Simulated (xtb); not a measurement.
**Run report: GaHSF, geometry relaxation (part 1 of 3)**

The run: geometry relaxation of GaHSF, multiplicity 4, SMILES [F][Ga][SH]. Method and program: GFN2-xTB, ddCOSMO solvent acetone (xtb 6.7.1).

The geometry was optimised with GFN2-xTB.

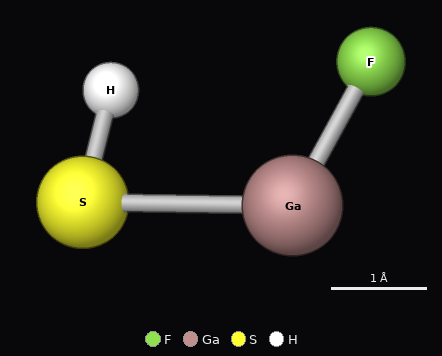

The input geometry (ball-and-stick view, seen at a tilt). Sticks mark near contacts.

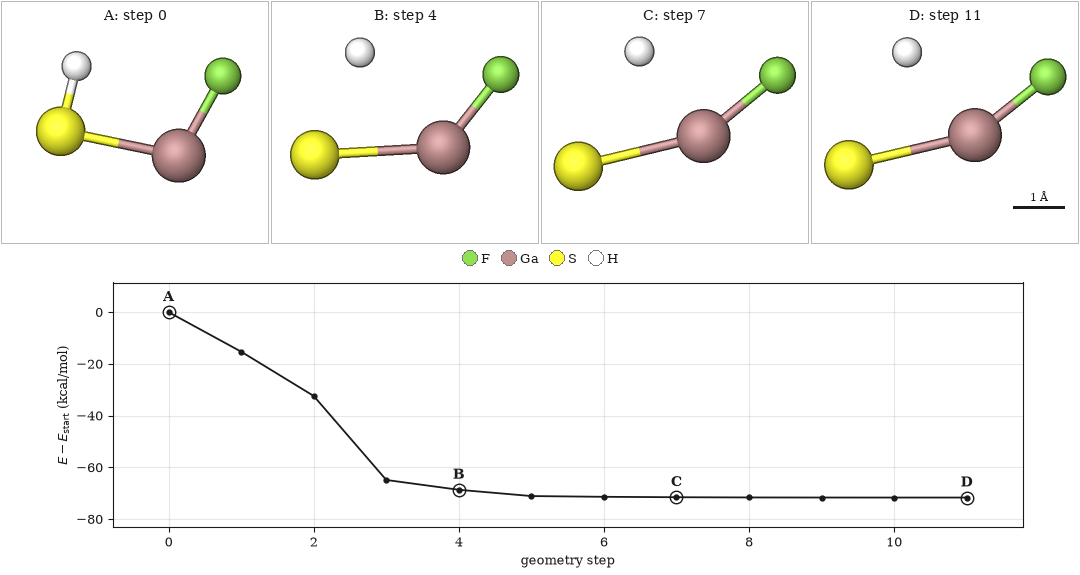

Frames of the relaxation (ball-and-stick view, seen on its broad side) above the curves, on which the letters mark them (steps are counted from 0).

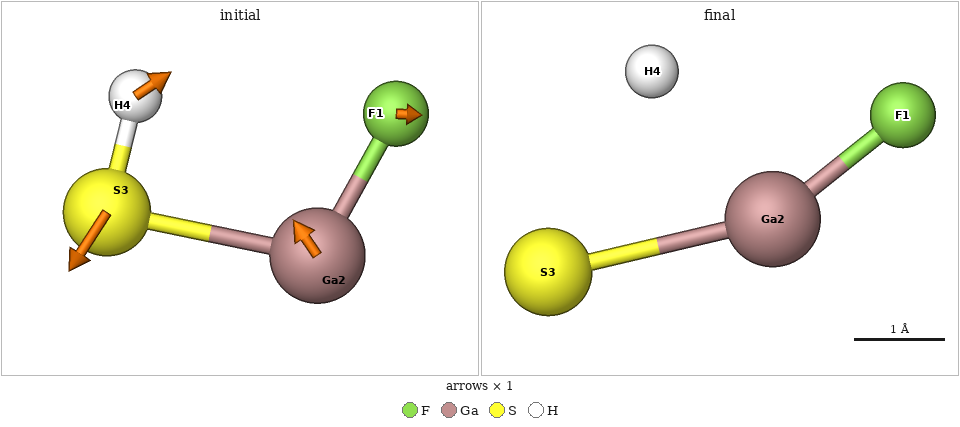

Before (left) and after (right) the relaxation, at one scale (ball-and-stick view, seen on its broad side). The orange arrows give the displacements, at true length. The largest move after the best rigid fit is that of S3, 0.79 Å. Largest moves by element: S 0.79 Å, H 0.49 Å, Ga 0.49 Å, F 0.30 Å. Among the contacts that change: S3–H4 1.329 → 2.513 Å, Ga2–S3 2.394 → 2.569 Å, F1–Ga2 1.805 → 1.855 Å. Bonds break: S3–H4 (1.33 → 2.51 Å). Among the angles that change: F1–Ga2–S3 107.3° → 154.4°. Over 11 geometry steps the energy falls by 71.7 kcal/mol. (Atoms are counted from 1 in the order of the input.)

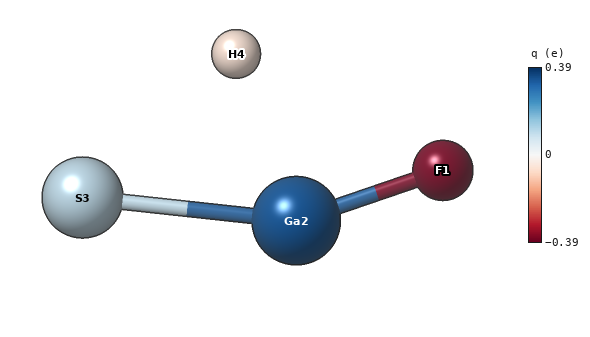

Mulliken charges, as the colour of each atom (ball-and-stick view, seen on its broad side; atoms are numbered from 1 in the order of the input). By element: F −0.37, Ga +0.33, S +0.10 and H −0.06 e.

The input that produced these results follows, with the program's output.

## The input (in.coord)
```
$coord angs
     0.3074530    -0.2538380     1.8108700  F
    -0.9851470     0.3825200     0.7233510  Ga
    -0.1949390     0.1602780    -1.5252600  S
     0.9282320    -0.3492610    -1.0292610  H
$end
```

## File xcontrol
```
$opt
   microcycle=5
$end
```

Command:
```bash
xtb in.coord --chrg 0 -u 3 --input xcontrol --cosmo acetone --opt normal --json > xtb.out 2> xtb.err
```

## What the program printed
```
* xtb version 6.7.1
   ID    Z sym.   atoms
    1    9 F      1
    2   31 Ga     2
    3   16 S      3
    4    1 H      4

           -------------------------------------------------
          |                Calculation Setup                |
           -------------------------------------------------

          program call               : xtb in.coord --chrg 0 -u 3 --input xcontrol --cosmo acetone --opt normal --json
          coordinate file            : in.coord
          omp threads                :                     1

           -------------------------------------------------
          |                 G F N 2 - x T B                 |
           -------------------------------------------------

      * Hamiltonian:
        H0-scaling (s, p, d)           1.850000    2.230000    2.230000
        zeta-weighting                 0.500000
      * Dispersion:
        s8                             2.700000
        a1                             0.520000
        a2                             5.000000
        s9                             5.000000
      * Repulsion:
        kExp                           1.500000    1.000000
        rExp                           1.000000
      * Coulomb:
        alpha                          2.000000
        third order                    shell-resolved
        anisotropic                    true
        a3                             3.000000
        a5                             4.000000
        cn-shift                       1.200000
        cn-exp                         4.000000
        max-rad                        5.000000

      * Solvation model:               COSMO
        Solvent                        acetone
        Parameter file                 internal GFN2-xTB/ALPB+COSMO
        Dielectric constant                2.0700E+01
        Reference state                gsolv [1 M gas/solution]
        Free energy shift                  0.0000E+00 Eh       0.0000E+00 kcal/mol
        Temperature                        2.9815E+02 K
        Density                            7.9000E-01 kg/L
        Solvent mass                       5.8080E+01 g/mol
        vdW Radii scaling                  1.0000E+00
        Surface tension                    1.0000E-05 Eh       1.5569E+01 dyn/cm
        Grid points                               230 per atom

          ...................................................
          :                      SETUP                      :
          :.................................................:
          :  # basis functions                  25          :
          :  # atomic orbitals                  23          :
          :  # shells                            9          :
          :  # electrons                        17          :
          :  max. iterations                   250          :
          :  Hamiltonian                  GFN2-xTB          :
          :  restarted?                      false          :
          :  GBSA solvation                   true          :
          :  PC potential                    false          :
          :  electronic temp.          300.0000000     K    :
          :  accuracy                    1.0000000          :
          :  -> integral cutoff          0.2500000E+02      :
          :  -> integral neglect         0.1000000E-07      :
          :  -> SCF convergence          0.1000000E-05 Eh   :
          :  -> wf. convergence          0.1000000E-03 e    :
          :  Broyden damping             0.4000000          :
          :  net charge                          0          :
          :  unpaired electrons                  3          :
          ...................................................

 iter      E             dE          RMSdq      gap      omega  full diag
   1     -9.4806203 -0.948062E+01  0.137E+01    0.09       0.0  T
   2     -9.5378378 -0.572175E-01  0.134E+01    0.59       1.0  T
   3     -9.5464290 -0.859116E-02  0.104E+01    0.34       1.0  T
   4     -9.5040585  0.423704E-01  0.157E+01    0.17       1.0  T
   5     -9.5321543 -0.280958E-01  0.903E+00    0.04       1.0  T
   6     -9.5475849 -0.154306E-01  0.726E+00    0.32       1.0  T
   7     -9.5482356 -0.650722E-03  0.645E+00    0.25       1.0  T
   8     -9.5516896 -0.345392E-02  0.361E+00    0.12       1.0  T
   9     -9.5522330 -0.543428E-03  0.295E+00    0.11       1.0  T
  10     -9.5504823  0.175067E-02  0.262E+00    0.03       1.0  T
  11     -9.5529537 -0.247141E-02  0.155E+00    0.08       1.0  T
  12     -9.5524668  0.486972E-03  0.759E-01    0.05       1.0  T
  13     -9.5529211 -0.454375E-03  0.168E-01    0.06       1.0  T
  14     -9.5528068  0.114375E-03  0.142E-01    0.06       1.0  T
  15     -9.5528618 -0.550535E-04  0.410E-03    0.06      12.2  T
  16     -9.5528461  0.157348E-04  0.434E-02    0.06       1.2  T
  17     -9.5528619 -0.158038E-04  0.169E-03    0.06      29.6  T
  18     -9.5528626 -0.753437E-06  0.420E-04    0.06     119.0  T
  19     -9.5528627 -0.120295E-06  0.767E-04    0.06      65.2  T

   *** convergence criteria satisfied after 19 iterations ***

         #    Occupation            Energy/Eh            Energy/eV
      -------------------------------------------------------------
         1        2.0000           -0.7905722             -21.5126
       ...           ...                  ...                  ...
         4        2.0000           -0.5080169             -13.8238
         5        2.0000           -0.4913697             -13.3709
         6        2.0000           -0.4905571             -13.3487
         7        1.9999           -0.4730077             -12.8712
         8        1.0001           -0.4550289             -12.3820
         9        1.0000           -0.3962394             -10.7822
        10        0.7632           -0.1797939              -4.8924 (HOMO)
        11        0.2368           -0.1775707              -4.8319 (LUMO)
        12                         -0.1114799              -3.0335
        13                         -0.0985272              -2.6811
        14                         -0.0564090              -1.5350
        15                         -0.0483929              -1.3168
       ...                                ...                  ...
        23                          0.9494309              25.8353
      -------------------------------------------------------------
                  HL-Gap            0.0022232 Eh            0.0605 eV
             Fermi-level           -0.3213503 Eh           -8.7444 eV

 SCC (total)                   0 d,  0 h,  0 min,  0.025 sec
 SCC setup                      ...        0 min,  0.000 sec (  0.678%)
 Dispersion                     ...        0 min,  0.000 sec (  0.054%)
 classical contributions        ...        0 min,  0.000 sec (  0.028%)
 integral evaluation            ...        0 min,  0.000 sec (  1.909%)
 iterations                     ...        0 min,  0.022 sec ( 88.050%)
 molecular gradient             ...        0 min,  0.001 sec (  5.196%)
 printout                       ...        0 min,  0.001 sec (  4.059%)

         :::::::::::::::::::::::::::::::::::::::::::::::::::::
         ::                     SUMMARY                     ::
         :::::::::::::::::::::::::::::::::::::::::::::::::::::
         :: total energy              -9.539887554577 Eh    ::
         :: total w/o Gsasa/hb        -9.523132517412 Eh    ::
         :: gradient norm              0.139646687510 Eh/a0 ::
         :: HOMO-LUMO gap              0.060496448156 eV    ::
         ::.................................................::
         :: SCC energy                -9.552862700846 Eh    ::
         :: -> isotropic ES            0.033710623989 Eh    ::
         :: -> anisotropic ES          0.002110533254 Eh    ::
         :: -> anisotropic XC          0.004401868847 Eh    ::
         :: -> dispersion             -0.001870659578 Eh    ::
         :: -> Gsolv                  -0.023186181977 Eh    ::
         ::    -> Gelec               -0.006431144812 Eh    ::
         ::    -> Gsasa               -0.016755037165 Eh    ::
         ::    -> Ghb                  0.000000000000 Eh    ::
         ::    -> Gshift               0.000000000000 Eh    ::
         :: repulsion energy           0.012975146269 Eh    ::
         :: add. restraining           0.000000000000 Eh    ::
         :: total charge               0.000000000001 e     ::
         :::::::::::::::::::::::::::::::::::::::::::::::::::::

      -----------------------------------------------------------
     |                   =====================                   |
     |                        A N C O P T                        |
     |                   =====================                   |
     |               Approximate Normal Coordinate               |
     |                Rational Function Optimizer                |
      -----------------------------------------------------------
      -----------------------------------------------------------
     |                   =====================                   |
     |                        A N C O P T                        |
     |                   =====================                   |
     |               Approximate Normal Coordinate               |
     |                Rational Function Optimizer                |
      -----------------------------------------------------------

          ...................................................
          :                      SETUP                      :
          :.................................................:
          :   optimization level            normal          :
          :   max. optcycles                   200          :
          :   ANC micro-cycles                   5          :
          :   degrees of freedom                 6          :
          :.................................................:
          :   RF solver                   davidson          :
          :   write xtbopt.log                true          :
          :   linear?                        false          :
          :   energy convergence         0.5000000E-05 Eh   :
          :   grad. convergence          0.1000000E-02 Eh/α :
          :   maxmium RF displ.          1.0000000          :
          :   Hlow (freq-cutoff)         0.1000000E-01      :
          :   Hmax (freq-cutoff)         5.0000000          :
          :   S6 in model hess.         20.0000000          :
          ...................................................

generating ANC from exact Hessian ...
Using Lindh-Hessian (1995)
 Shifting diagonal of input Hessian by    9.3967676928509609E-003
 Lowest  eigenvalues of input Hessian
    0.000000    0.000000    0.000000    0.000000    0.000000    0.000000
    0.010000    0.011104    0.013289    0.078242    0.795481    0.839010
 Highest eigenvalues
    0.010000    0.011104    0.013289    0.078242    0.795481    0.839010

........................................................................
.............................. CYCLE    1 ..............................
........................................................................
```

Timing: the xtb run behind this (4 atoms in its input) took 0.21 s (wall time) on one thread of Intel Xeon Platinum 8488C (Sapphire Rapids). The host was shared with other jobs.
